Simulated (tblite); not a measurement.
Frequency calculation, with input and output: C7H10O2Se

The run: frequency calculation of C7H10O2Se, SMILES C=C1[Se]CO[C@H]1CC(C)=O. Method and program: GFN2-xTB harmonic vibrations, gas phase (tblite 0.8.0).

It belongs to a series of runs on one base structure; here: H on C replaced by COCH3.

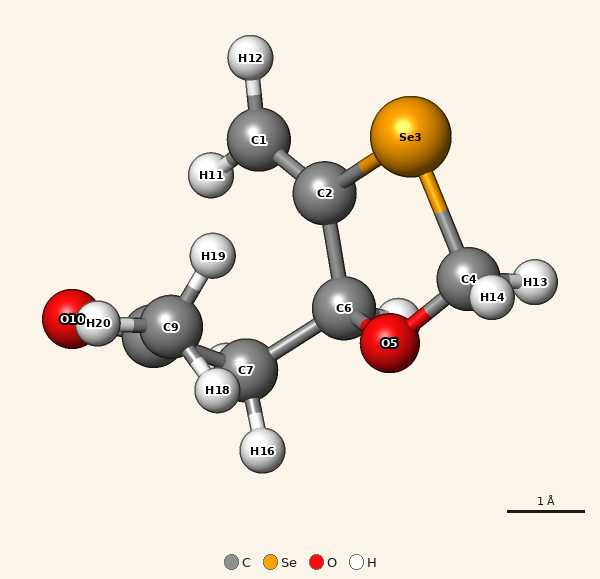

Fig. 1: The structure (ball-and-stick view, seen at a tilt; atoms are numbered from 1 in the order of the input).

Input
```
{"job": {"kind": "ir", "xc": "GFN2-xTB", "basis": "xTB"}, "charge": 0, "multiplicity": 1}
C      0.600927     2.189227    -0.269853
C      0.962361     0.978473     0.121175
Se     1.864986     0.588934     1.759847
C      1.920154    -1.282975     1.055552
O      0.816522    -1.403207     0.249710
C      0.733745    -0.314111    -0.646794
C     -0.616777    -0.355878    -1.364639
C     -1.778706     0.176661    -0.537045
C     -1.919788    -0.401000     0.840051
O     -2.533850     0.999262    -0.988042
H      0.078298     2.355047    -1.195366
H      0.810737     3.056460     0.332350
H      2.868504    -1.396222     0.510404
H      1.852889    -2.001392     1.871469
H      1.541433    -0.406822    -1.396418
H     -0.827137    -1.398301    -1.614767
H     -0.559322     0.218386    -2.290012
H     -1.734379    -1.470784     0.832046
H     -1.177897     0.061133     1.491083
H     -2.907848    -0.182213     1.236211
```

The first line tells a small driver script what to run in tblite; the rest is the geometry in Å.

Run on 1 CPU thread, shared host.

Command:
```bash
OMP_NUM_THREADS=1 python <driver script> task.json out
```

Output
```
mode    cm-1     km/mol
  1      39.0      1.35
  2      57.4      6.30
  3      83.7      1.02
  4     129.3      0.40
  5     141.3      0.57
  6     243.7      9.61
  7     254.9      1.95
  8     295.7      0.70
  9     314.8      0.97
 10     358.3      1.04
 11     382.2      3.84
 12     456.0      2.50
 13     508.1     13.05
 14     529.5      0.80
 15     565.2      7.97
 16     606.3      8.00
 17     649.9      4.01
 18     714.5      1.77
 19     797.0      5.37
 20     858.8      2.67
 21     864.8     19.96
 22     867.9      7.25
 23     883.2     11.76
 24     959.7      8.22
 25     995.0     26.36
 26    1039.5      6.23
 27    1060.4     41.44
 28    1097.0    113.71
 29    1112.5     24.04
 30    1138.2     42.20
 31    1186.8     24.97
 32    1195.5    103.33
 33    1212.9     64.62
 34    1251.4     30.87
 35    1293.5     18.70
 36    1309.7      1.43
 37    1367.0     31.92
 38    1386.8      5.08
 39    1428.1      1.34
 40    1434.1      3.49
 41    1442.1     19.74
 42    1450.9      9.61
 43    1669.7     56.19
 44    1773.3    318.44
 45    2799.1     52.12
 46    2849.4     41.59
 47    2976.6      5.13
 48    2998.2      8.37
 49    3004.4     10.47
 50    3006.0      5.18
 51    3050.8      4.63
 52    3061.7     12.03
 53    3107.5      0.94
 54    3135.9     11.50
```

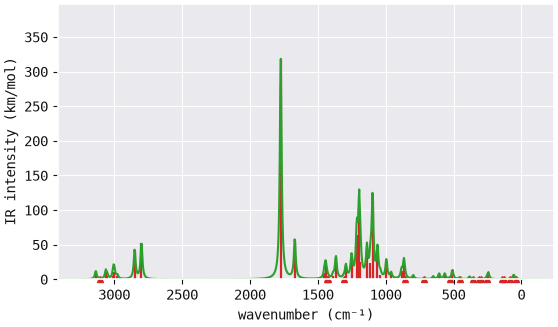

Fig. 2: Harmonic infrared spectrum, unscaled: sticks (degenerate modes added up, dark ones marked on the axis) with a Lorentzian envelope of 16 cm⁻¹ full width, scaled to the tallest stick. 54 modes from 39 to 3136 cm⁻¹, none imaginary. The strongest line is at 1773 cm⁻¹ (318 km/mol).

Key numbers

| quantity | value |
| --- | --- |
| outcome | converged |
| total energy | −853.2058 eV |
| zero-point energy | 96.3460 kcal/mol |
| wall time | 0.82 s |
| peak memory | 0.18 GiB |

Hardware used: one thread of Arm Neoverse V2. The machine was shared with other jobs.
